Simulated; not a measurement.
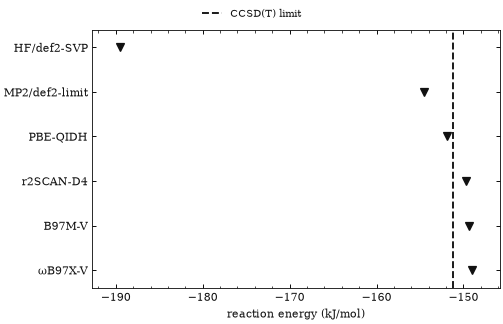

Electronic reaction energy of CH₅B₂FO (BB(F)OC) + SiH₄O (O[SiH3]) → CH₆BFO₂Si (COB(F)O[SiH3]) + BH₃ (B) (SMILES in brackets) at several levels (functionals in def2-TZVPP unless a basis is named), isolated molecules at PBE0-D4 triple-zeta geometries, minima by their frequencies, no zero-point or thermal terms. The line is frozen-core CCSD(T) at the basis limit (MP2 extrapolated from triple and quadruple zeta, plus CCSD(T) less MP2 in a smaller set). PBE-QIDH holds a correlation term that converges slowly with the basis, so part of the distance to the limit is basis error. No dispersion term is added to PBE-QIDH. The distance of HF/def2-SVP to the limit includes basis error.

Q: What range do the values span, the line included?

A: From −189.5 kJ/mol (HF/def2-SVP) to −149.1 kJ/mol (ωB97X-V).

Q: Give the values.

A:
```
         level  kJ/mol  less CCSD(T) limit
   HF/def2-SVP  −189.5               −38.3
MP2/def2-limit  −154.5                −3.3
      PBE-QIDH  −151.9                −0.7
     r2SCAN-D4  −149.7                 1.5
        B97M-V  −149.4                 1.9
       ωB97X-V  −149.1                 2.1
 CCSD(T) limit  −151.2                 0.0
```

Known limits of this run: one conformer of each flexible molecule.
